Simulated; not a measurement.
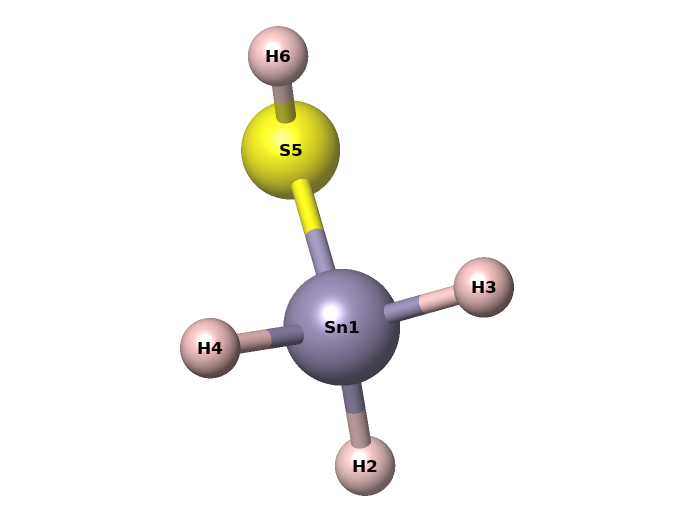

Computed geometry: PBE0-D4/def2-TZVP optimisation.

Describe the coordination of atom 5.

S5 has 2 neighbours (Sn1 at 2.41, H6 at 1.34 Å); the arrangement is bent.

What is the geometry at Sn1?

Sn1 has 4 neighbours (H2 at 1.70, H3 at 1.71, H4 at 1.71, S5 at 2.41 Å); the arrangement is tetrahedral.

The PBE0-D4/def2-TZVP relaxation behind this (6 atoms in its input) took 6 s (wall time) on 2 threads of Intel Xeon 6975P-C. The host was shared, so the time is rough. The program was a development build.
